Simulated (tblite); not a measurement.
C$_{6}$H$_{14}$SSi: geometry relaxation (part 1 of 2)

C$_{6}$H$_{14}$SSi, computed with GFN2-xTB geometry optimisation, gas phase (tblite 0.8.0).

It belongs to a series of runs on one base structure; here: S inserted into a C-C bond.

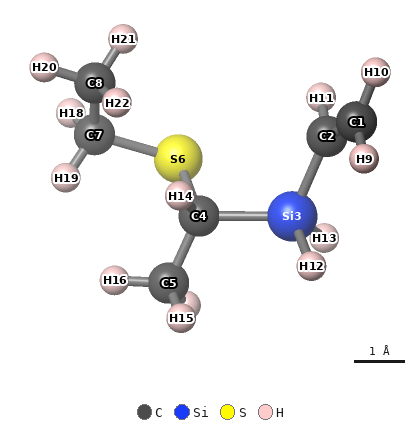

The structure as given in the input (ball-and-stick view, seen at a tilt; atoms are numbered from 1 in the order of the input). Bond lengths as drawn: C–C 1.33 to 1.53 Å, C–H 1.09 to 1.11 Å, C–S 1.83 to 1.85 Å, C–Si 1.83 to 1.89 Å and H–Si 1.48 to 1.49 Å.

## Results in brief

- outcome: converged
- total energy: −677.7256 eV
- hardware: 1 CPU thread, shared host
- wall time: 1.7 s
- peak memory: 0.18 GiB

## Input file
```
{"job": {"kind": "relax", "xc": "GFN2-xTB", "basis": "xTB"}, "charge": 0, "multiplicity": 1}
C     -3.199900    -0.378100     1.704400
C     -2.405600    -0.979600     0.817700
Si    -1.835000    -0.310100    -0.790000
C      0.014800     0.061100    -0.837400
C      0.486000     0.764300    -2.089700
S      0.887700    -1.558800    -0.656400
C      2.478800    -0.997800     0.047700
C      2.363000    -0.687200     1.537400
H     -3.620600     0.609500     1.529700
H     -3.484000    -0.867000     2.640500
H     -2.015500    -1.976000     1.043000
H     -2.575000     0.964600    -1.037100
H     -2.235100    -1.238800    -1.873100
H      0.241300     0.680400     0.036800
H     -0.036200     1.732300    -2.217600
H      1.556000     0.989300    -2.049300
H      0.293500     0.178300    -2.997100
H      3.198900    -1.817800    -0.086700
H      2.856300    -0.131600    -0.492000
H      3.342700    -0.414100     1.941000
H      2.000000    -1.555800     2.100600
H      1.677300     0.147100     1.726700
```

The first line tells a small driver script what to run in tblite; the rest is the geometry in Å.

Launched with:
```bash
OMP_NUM_THREADS=1 python <driver script> task.json out
```

## What the program printed
```
step      E/eV     max force
  0    -677.58732    1.782
  1    -677.65917    0.715
  2    -677.67967    0.562
  3    -677.69071    0.332
  4    -677.70019    0.254
  5    -677.70524    0.149
  6    -677.70706    0.128
  7    -677.70867    0.076
  8    -677.70971    0.085
  9    -677.71054    0.072
 10    -677.71122    0.064
 11    -677.71188    0.061
 12    -677.71246    0.057
 13    -677.71298    0.056
 14    -677.71343    0.046
 15    -677.71386    0.049
 16    -677.71425    0.048
 17    -677.71459    0.043
 18    -677.71490    0.035
 19    -677.71518    0.043
 20    -677.71540    0.038
 21    -677.71556    0.031
 22    -677.71571    0.027
 23    -677.71585    0.029
 24    -677.71600    0.028
 25    -677.71614    0.025
 26    -677.71627    0.031
 27    -677.71640    0.029
 28    -677.71654    0.027
 29    -677.71667    0.028
 30    -677.71680    0.029
 31    -677.71693    0.030
 32    -677.71705    0.028
 33    -677.71718    0.029
 34    -677.71732    0.024
 35    -677.71749    0.032
 36    -677.71769    0.034
 37    -677.71789    0.034
 38    -677.71805    0.029
 39    -677.71816    0.024
 40    -677.71826    0.028
 41    -677.71836    0.021
 42    -677.71844    0.020
 43    -677.71851    0.019
 44    -677.71859    0.024
 45    -677.71869    0.028
 46    -677.71882    0.025
 47    -677.71893    0.024
 48    -677.71902    0.019
 49    -677.71912    0.028
 50    -677.71924    0.032
 51    -677.71938    0.028
 52    -677.71953    0.025
 53    -677.71966    0.029
 54    -677.71978    0.033
 55    -677.71993    0.033
 56    -677.72011    0.027
 57    -677.72028    0.028
 58    -677.72041    0.030
 59    -677.72055    0.031
 60    -677.72073    0.032
 61    -677.72100    0.034
 62    -677.72128    0.037
 63    -677.72147    0.031
 64    -677.72159    0.027
 65    -677.72169    0.034
 66    -677.72183    0.029
 67    -677.72209    0.025
 68    -677.72221    0.022
 69    -677.72239    0.027
 70    -677.72258    0.034
 71    -677.72282    0.038
 72    -677.72303    0.034
 73    -677.72323    0.029
 74    -677.72342    0.032
 75    -677.72362    0.045
 76    -677.72384    0.041
 77    -677.72409    0.046
 78    -677.72434    0.034
 79    -677.72447    0.030
 80    -677.72459    0.026
 81    -677.72471    0.027
 82    -677.72481    0.020
 83    -677.72490    0.019
 84    -677.72498    0.020
 85    -677.72507    0.028
 86    -677.72518    0.034
 87    -677.72531    0.030
 88    -677.72543    0.023
 89    -677.72550    0.016
 90    -677.72554    0.013
 91    -677.72556    0.011
 92    -677.72558    0.010
```

## Trajectory as extended XYZ (Å, eV, eV/Å), 22 of the 93 frames kept, from step=0 to step=92
```
22
Properties=species:S:1:pos:R:3:forces:R:3 step=0 energy=-677.58732
C    -3.1999   -0.3781    1.7044    0.1200  -0.3490  -0.0640
C    -2.4056   -0.9796    0.8177   -0.2510  -0.4040   1.2910
Si   -1.8350   -0.3101   -0.7900   -0.9120   0.6370  -1.3920
C     0.0148    0.0611   -0.8374    0.3080  -0.1140   0.0200
C     0.4860    0.7643   -2.0897   -0.1160   0.5970  -0.4870
S     0.8877   -1.5588   -0.6564    0.1460   0.4240   0.0690
C     2.4788   -0.9978    0.0477    0.3030  -0.2440   0.5460
C     2.3630   -0.6872    1.5374   -0.0490   0.0250   0.2240
H    -3.6206    0.6095    1.5297    0.1770  -0.3210   0.0370
H    -3.4840   -0.8670    2.6405    0.0760   0.2630  -0.3690
H    -2.0155   -1.9760    1.0430   -0.2090   0.2290   0.1590
H    -2.5750    0.9646   -1.0371    0.2900  -0.2050   0.0320
H    -2.2351   -1.2388   -1.8731    0.2130   0.0990   0.1660
H     0.2413    0.6804    0.0368    0.2340  -0.2000  -0.0290
H    -0.0362    1.7323   -2.2176    0.1610  -0.4540   0.1550
H     1.5560    0.9893   -2.0493   -0.0960  -0.1110  -0.0050
H     0.2935    0.1783   -2.9971    0.0400   0.0220   0.3540
H     3.1989   -1.8178   -0.0867   -0.3250   0.1050  -0.0990
H     2.8563   -0.1316   -0.4920   -0.1760   0.0250  -0.1450
H     3.3427   -0.4141    1.9410   -0.1300  -0.0160  -0.1050
H     2.0000   -1.5558    2.1006    0.0610   0.1850  -0.2550
H     1.6773    0.1471    1.7267    0.1340  -0.1940  -0.1030
22
Properties=species:S:1:pos:R:3:forces:R:3 step=4 energy=-677.70019
C    -3.1991   -0.3909    1.7054   -0.0480   0.0120   0.0930
C    -2.3991   -0.9846    0.8370    0.1450  -0.1800  -0.1050
Si   -1.8770   -0.2907   -0.8280    0.0990  -0.0270   0.0600
C     0.0146    0.0619   -0.8461   -0.1140   0.0290   0.0420
C     0.4875    0.7777   -2.0987   -0.0560   0.0230   0.0160
S     0.8987   -1.5336   -0.6516   -0.0350  -0.0240  -0.0080
C     2.4900   -0.9957    0.0720   -0.0360  -0.0210  -0.0670
C     2.3666   -0.6851    1.5477    0.0290   0.0100   0.0290
H    -3.6092    0.5906    1.5300    0.0180  -0.0050  -0.0330
H    -3.4859   -0.8561    2.6361   -0.0080   0.0040   0.0380
H    -2.0242   -1.9778    1.0641   -0.0250   0.0540   0.0880
H    -2.5664    0.9751   -1.0415   -0.0400   0.2330  -0.0810
H    -2.2236   -1.2432   -1.8769    0.0400  -0.0760  -0.1120
H     0.2594    0.6639    0.0343    0.0550  -0.0820  -0.0300
H    -0.0375    1.7243   -2.2099   -0.0160   0.0280   0.0130
H     1.5552    0.9851   -2.0531    0.0500   0.0090  -0.0250
H     0.2943    0.1748   -2.9818   -0.0110  -0.0490  -0.0050
H     3.1821   -1.8217   -0.0938   -0.0840  -0.0370  -0.0130
H     2.8415   -0.1359   -0.4959   -0.0080   0.0620  -0.0080
H     3.3410   -0.4122    1.9401    0.0860   0.0490   0.0980
H     2.0001   -1.5523    2.0893   -0.0140  -0.0490   0.0080
H     1.6807    0.1403    1.7204   -0.0280   0.0390   0.0030
22
Properties=species:S:1:pos:R:3:forces:R:3 step=9 energy=-677.71054
C    -3.1948   -0.3965    1.7067    0.0210  -0.0120  -0.0310
C    -2.3943   -0.9949    0.8373   -0.0020   0.0240  -0.0250
Si   -1.8826   -0.2856   -0.8317   -0.0130  -0.0070   0.0340
C     0.0079    0.0632   -0.8458   -0.0180   0.0020   0.0020
C     0.4830    0.7798   -2.0984   -0.0060  -0.0230   0.0180
S     0.8901   -1.5349   -0.6530    0.0160   0.0320   0.0220
C     2.4842   -0.9930    0.0698   -0.0130   0.0110   0.0260
C     2.3716   -0.6830    1.5514   -0.0160  -0.0010  -0.0150
H    -3.6031    0.5842    1.5227   -0.0010  -0.0040  -0.0200
H    -3.4850   -0.8544    2.6404    0.0200   0.0030   0.0140
H    -2.0214   -1.9818    1.0839    0.0310   0.0000  -0.0040
H    -2.5615    1.0016   -1.0552    0.0560  -0.0420  -0.0180
H    -2.2099   -1.2481   -1.8904    0.0420   0.0530   0.0130
H     0.2712    0.6517    0.0356   -0.0010  -0.0060   0.0110
H    -0.0402    1.7281   -2.2084   -0.0080  -0.0070  -0.0080
H     1.5533    0.9847   -2.0572   -0.0130   0.0010  -0.0030
H     0.2908    0.1694   -2.9778   -0.0280   0.0090  -0.0020
H     3.1639   -1.8284   -0.0987   -0.0280   0.0080  -0.0190
H     2.8374   -0.1295   -0.4960   -0.0290  -0.0380   0.0100
H     3.3458   -0.4062    1.9543   -0.0450  -0.0150  -0.0280
H     2.0017   -1.5545    2.0878    0.0200   0.0170   0.0010
H     1.6815    0.1420    1.7218    0.0150  -0.0060   0.0200
22
Properties=species:S:1:pos:R:3:forces:R:3 step=13 energy=-677.71298
C    -3.1913   -0.3983    1.7045   -0.0120   0.0010   0.0100
C    -2.3931   -0.9989    0.8356    0.0280  -0.0050   0.0200
Si   -1.8820   -0.2848   -0.8272    0.0370  -0.0020  -0.0190
C     0.0051    0.0635   -0.8422    0.0230   0.0140   0.0070
C     0.4780    0.7776   -2.0965   -0.0060   0.0170  -0.0090
S     0.8849   -1.5336   -0.6499   -0.0190  -0.0050   0.0040
C     2.4770   -0.9922    0.0709    0.0010  -0.0140   0.0000
C     2.3690   -0.6825    1.5508   -0.0060  -0.0020   0.0330
H    -3.6017    0.5807    1.5144   -0.0100  -0.0150  -0.0050
H    -3.4772   -0.8524    2.6421    0.0180   0.0170  -0.0010
H    -2.0114   -1.9816    1.0877    0.0140   0.0090  -0.0210
H    -2.5467    1.0024   -1.0652   -0.0030   0.0170  -0.0020
H    -2.1948   -1.2374   -1.8936    0.0050  -0.0120  -0.0320
H     0.2734    0.6482    0.0399   -0.0070   0.0200   0.0030
H    -0.0426    1.7271   -2.2099   -0.0230  -0.0040   0.0150
H     1.5479    0.9841   -2.0589    0.0010  -0.0160  -0.0010
H     0.2820    0.1695   -2.9769   -0.0190  -0.0100   0.0160
H     3.1513   -1.8293   -0.1040    0.0150  -0.0120   0.0080
H     2.8316   -0.1314   -0.4950   -0.0180   0.0130  -0.0190
H     3.3408   -0.4066    1.9545    0.0470   0.0060  -0.0290
H     2.0059   -1.5533    2.0897   -0.0310  -0.0280   0.0180
H     1.6835    0.1433    1.7283   -0.0350   0.0100   0.0030
22
Properties=species:S:1:pos:R:3:forces:R:3 step=18 energy=-677.71490
C    -3.1875   -0.4004    1.7024    0.0180   0.0040  -0.0020
C    -2.3845   -0.9989    0.8360    0.0070  -0.0010  -0.0290
Si   -1.8761   -0.2842   -0.8291   -0.0150  -0.0030  -0.0020
C     0.0082    0.0673   -0.8373   -0.0330   0.0010   0.0130
C     0.4730    0.7785   -2.0954   -0.0020  -0.0100   0.0150
S     0.8767   -1.5341   -0.6450    0.0110   0.0060   0.0130
C     2.4703   -0.9943    0.0736   -0.0120  -0.0110  -0.0040
C     2.3660   -0.6836    1.5554    0.0030  -0.0080  -0.0270
H    -3.6050    0.5741    1.5055   -0.0080  -0.0080  -0.0010
H    -3.4659   -0.8469    2.6455    0.0090  -0.0020  -0.0050
H    -1.9967   -1.9801    1.0857    0.0140   0.0260   0.0020
H    -2.5346    1.0058   -1.0727   -0.0170   0.0050   0.0090
H    -2.1798   -1.2311   -1.9048    0.0010  -0.0050  -0.0010
H     0.2743    0.6534    0.0448    0.0090   0.0090  -0.0130
H    -0.0514    1.7262   -2.2064    0.0120  -0.0020   0.0110
H     1.5435    0.9801   -2.0626    0.0060   0.0160  -0.0270
H     0.2685    0.1666   -2.9711   -0.0050  -0.0020   0.0060
H     3.1451   -1.8314   -0.1039    0.0070   0.0110   0.0200
H     2.8197   -0.1328   -0.4967   -0.0120  -0.0150   0.0190
H     3.3447   -0.4069    1.9453   -0.0260  -0.0090   0.0080
H     2.0025   -1.5556    2.0955    0.0180   0.0210  -0.0010
H     1.6786    0.1423    1.7346    0.0180  -0.0220  -0.0030
22
Properties=species:S:1:pos:R:3:forces:R:3 step=22 energy=-677.71571
C    -3.1824   -0.4005    1.7006   -0.0070   0.0000  -0.0070
C    -2.3804   -0.9980    0.8325   -0.0090   0.0050   0.0020
Si   -1.8770   -0.2832   -0.8325   -0.0040   0.0120  -0.0050
C     0.0066    0.0691   -0.8335    0.0140  -0.0010  -0.0110
C     0.4708    0.7776   -2.0932    0.0020   0.0010  -0.0100
S     0.8723   -1.5348   -0.6407   -0.0160  -0.0020   0.0030
C     2.4658   -0.9974    0.0742    0.0100   0.0020   0.0100
C     2.3652   -0.6857    1.5544   -0.0040   0.0020   0.0230
H    -3.6084    0.5695    1.5011   -0.0030   0.0030  -0.0040
H    -3.4580   -0.8450    2.6455    0.0210  -0.0080  -0.0050
H    -1.9860   -1.9752    1.0850    0.0210   0.0070   0.0020
H    -2.5339    1.0084   -1.0738   -0.0210  -0.0040   0.0040
H    -2.1734   -1.2300   -1.9107   -0.0040   0.0030   0.0050
H     0.2760    0.6586    0.0452   -0.0060  -0.0070   0.0030
H    -0.0533    1.7257   -2.2021    0.0060   0.0020   0.0010
H     1.5417    0.9808   -2.0694   -0.0060  -0.0030   0.0000
H     0.2612    0.1646   -2.9668   -0.0050   0.0010  -0.0040
H     3.1447   -1.8312   -0.0996    0.0010  -0.0120  -0.0100
H     2.8123   -0.1351   -0.4948    0.0050   0.0050  -0.0070
H     3.3433   -0.4084    1.9427    0.0090   0.0030   0.0110
H     2.0038   -1.5544    2.0987    0.0050  -0.0260   0.0060
H     1.6785    0.1385    1.7364   -0.0100   0.0190  -0.0060
22
Properties=species:S:1:pos:R:3:forces:R:3 step=26 energy=-677.71627
C    -3.1802   -0.4006    1.6976   -0.0010  -0.0050   0.0000
C    -2.3783   -0.9964    0.8288    0.0210   0.0070   0.0010
Si   -1.8783   -0.2799   -0.8358    0.0070   0.0020  -0.0010
C     0.0065    0.0704   -0.8329   -0.0050   0.0000  -0.0020
C     0.4693    0.7770   -2.0937   -0.0010   0.0050  -0.0050
S     0.8672   -1.5353   -0.6359    0.0190  -0.0010   0.0070
C     2.4645   -0.9996    0.0770   -0.0070   0.0020   0.0020
C     2.3641   -0.6871    1.5581    0.0110  -0.0040  -0.0100
H    -3.6123    0.5666    1.4968   -0.0100  -0.0050   0.0000
H    -3.4465   -0.8458    2.6444    0.0030   0.0010   0.0090
H    -1.9724   -1.9681    1.0849    0.0060   0.0050  -0.0020
H    -2.5403    1.0095   -1.0733   -0.0130  -0.0020  -0.0030
H    -2.1699   -1.2284   -1.9136   -0.0080   0.0050  -0.0010
H     0.2757    0.6602    0.0455   -0.0070  -0.0040   0.0010
H    -0.0530    1.7262   -2.1988   -0.0070   0.0090  -0.0120
H     1.5399    0.9805   -2.0752    0.0110  -0.0170   0.0060
H     0.2544    0.1636   -2.9655   -0.0010   0.0070  -0.0140
H     3.1441   -1.8334   -0.0986   -0.0200   0.0050  -0.0030
H     2.8081   -0.1368   -0.4940    0.0060  -0.0100   0.0090
H     3.3432   -0.4090    1.9446   -0.0070   0.0060   0.0100
H     2.0068   -1.5587    2.1023   -0.0050   0.0190  -0.0040
H     1.6770    0.1390    1.7365    0.0080  -0.0280   0.0110
22
Properties=species:S:1:pos:R:3:forces:R:3 step=31 energy=-677.71693
C    -3.1772   -0.4022    1.6948    0.0140   0.0010   0.0080
C    -2.3698   -0.9913    0.8266   -0.0050   0.0040   0.0100
Si   -1.8791   -0.2754   -0.8398   -0.0200   0.0000  -0.0040
C     0.0050    0.0719   -0.8342    0.0010   0.0020  -0.0070
C     0.4680    0.7774   -2.0959    0.0040  -0.0050  -0.0010
S     0.8646   -1.5346   -0.6299   -0.0220   0.0040  -0.0200
C     2.4621   -1.0013    0.0805    0.0090   0.0050   0.0020
C     2.3658   -0.6896    1.5612   -0.0100   0.0030   0.0110
H    -3.6204    0.5596    1.4922   -0.0100  -0.0070   0.0000
H    -3.4324   -0.8459    2.6452   -0.0090  -0.0010   0.0080
H    -1.9538   -1.9578    1.0842    0.0160  -0.0070   0.0070
H    -2.5526    1.0094   -1.0739    0.0100  -0.0080  -0.0050
H    -2.1697   -1.2244   -1.9171   -0.0090   0.0030  -0.0050
H     0.2729    0.6605    0.0453    0.0000   0.0130  -0.0060
H    -0.0525    1.7283   -2.1997    0.0180  -0.0010  -0.0020
H     1.5402    0.9740   -2.0797   -0.0070  -0.0030   0.0000
H     0.2471    0.1665   -2.9685    0.0060   0.0030  -0.0010
H     3.1377   -1.8366   -0.0989    0.0070  -0.0130   0.0040
H     2.8068   -0.1400   -0.4908    0.0110   0.0130  -0.0010
H     3.3425   -0.4074    1.9505    0.0040  -0.0050  -0.0100
H     2.0084   -1.5598    2.1061    0.0030  -0.0150   0.0060
H     1.6759    0.1326    1.7410   -0.0110   0.0130   0.0090
22
Properties=species:S:1:pos:R:3:forces:R:3 step=35 energy=-677.71749
C    -3.1714   -0.4033    1.6961   -0.0220  -0.0090   0.0030
C    -2.3611   -0.9872    0.8272   -0.0030  -0.0170   0.0010
Si   -1.8836   -0.2727   -0.8434    0.0140  -0.0080   0.0060
C     0.0014    0.0747   -0.8367   -0.0030   0.0060  -0.0030
C     0.4673    0.7767   -2.0984    0.0000   0.0100  -0.0130
S     0.8590   -1.5316   -0.6297    0.0310   0.0020   0.0060
C     2.4604   -1.0023    0.0832   -0.0200  -0.0010   0.0050
C     2.3646   -0.6917    1.5657   -0.0080  -0.0050  -0.0100
H    -3.6312    0.5495    1.4883    0.0030   0.0020   0.0020
H    -3.4219   -0.8456    2.6485    0.0060  -0.0040   0.0100
H    -1.9321   -1.9484    1.0853    0.0090   0.0090   0.0160
H    -2.5612    1.0083   -1.0769    0.0030   0.0160  -0.0080
H    -2.1728   -1.2197   -1.9226   -0.0110  -0.0050  -0.0020
H     0.2698    0.6648    0.0419   -0.0060   0.0090  -0.0090
H    -0.0464    1.7307   -2.2016    0.0060   0.0210   0.0000
H     1.5402    0.9665   -2.0836    0.0150   0.0000   0.0050
H     0.2421    0.1701   -2.9722    0.0010  -0.0180  -0.0060
H     3.1323   -1.8417   -0.0973   -0.0130   0.0230   0.0120
H     2.8087   -0.1405   -0.4869   -0.0040  -0.0180   0.0120
H     3.3422   -0.4075    1.9526   -0.0140  -0.0080  -0.0130
H     2.0108   -1.5639    2.1110    0.0080   0.0000  -0.0080
H     1.6724    0.1288    1.7486    0.0070  -0.0050  -0.0060
22
Properties=species:S:1:pos:R:3:forces:R:3 step=39 energy=-677.71816
C    -3.1693   -0.4074    1.6981   -0.0080  -0.0120  -0.0110
C    -2.3535   -0.9850    0.8296   -0.0020   0.0060  -0.0040
Si   -1.8876   -0.2713   -0.8463    0.0050   0.0040   0.0020
C    -0.0024    0.0791   -0.8418    0.0070  -0.0010  -0.0060
C     0.4679    0.7779   -2.1043    0.0060   0.0010   0.0050
S     0.8578   -1.5270   -0.6308   -0.0230   0.0010  -0.0080
C     2.4555   -1.0027    0.0874    0.0010   0.0000  -0.0050
C     2.3610   -0.6948    1.5694    0.0040  -0.0010   0.0030
H    -3.6425    0.5381    1.4854    0.0030  -0.0110   0.0050
H    -3.4103   -0.8466    2.6550    0.0110  -0.0010  -0.0050
H    -1.9062   -1.9369    1.0916   -0.0050   0.0110   0.0160
H    -2.5687    1.0091   -1.0820    0.0160  -0.0050   0.0040
H    -2.1805   -1.2159   -1.9279   -0.0030  -0.0010   0.0180
H     0.2646    0.6723    0.0352   -0.0030   0.0000  -0.0050
H    -0.0363    1.7378   -2.2050    0.0060  -0.0060  -0.0130
H     1.5431    0.9577   -2.0864   -0.0010   0.0000  -0.0090
H     0.2385    0.1711   -2.9776    0.0030   0.0130   0.0080
H     3.1245   -1.8435   -0.0926    0.0070  -0.0060   0.0060
H     2.8115   -0.1432   -0.4801   -0.0100   0.0130  -0.0030
H     3.3394   -0.4095    1.9518    0.0080   0.0040   0.0050
H     2.0146   -1.5696    2.1145   -0.0150  -0.0010  -0.0020
H     1.6689    0.1244    1.7561   -0.0080  -0.0070  -0.0030
22
Properties=species:S:1:pos:R:3:forces:R:3 step=44 energy=-677.71859
C    -3.1690   -0.4125    1.6971    0.0050   0.0130   0.0130
C    -2.3469   -0.9822    0.8297    0.0100  -0.0040   0.0100
Si   -1.8886   -0.2689   -0.8481    0.0100  -0.0060   0.0090
C    -0.0038    0.0829   -0.8459    0.0000   0.0040   0.0040
C     0.4697    0.7792   -2.1080    0.0000   0.0010  -0.0070
S     0.8520   -1.5244   -0.6316    0.0200   0.0040   0.0130
C     2.4517   -1.0036    0.0897   -0.0080  -0.0050  -0.0030
C     2.3587   -0.6978    1.5725   -0.0090  -0.0010  -0.0070
H    -3.6524    0.5271    1.4834   -0.0150  -0.0040  -0.0020
H    -3.3973   -0.8487    2.6582   -0.0030  -0.0070  -0.0080
H    -1.8866   -1.9253    1.1004    0.0020   0.0010  -0.0060
H    -2.5696    1.0098   -1.0843    0.0010   0.0180   0.0030
H    -2.1859   -1.2140   -1.9267   -0.0010  -0.0140   0.0030
H     0.2609    0.6781    0.0303    0.0080  -0.0040   0.0030
H    -0.0282    1.7420   -2.2106    0.0010   0.0010   0.0000
H     1.5459    0.9515   -2.0921    0.0060   0.0030  -0.0030
H     0.2353    0.1744   -2.9806    0.0020  -0.0040  -0.0110
H     3.1199   -1.8458   -0.0884   -0.0030   0.0090  -0.0120
H     2.8084   -0.1426   -0.4760   -0.0110  -0.0080   0.0000
H     3.3378   -0.4103    1.9527   -0.0150  -0.0030   0.0050
H     2.0135   -1.5737    2.1168   -0.0010   0.0010  -0.0020
H     1.6639    0.1188    1.7608   -0.0030   0.0030  -0.0010
```

Hardware used: one thread of Intel Xeon at 2.5 GHz. The machine was shared with other jobs.
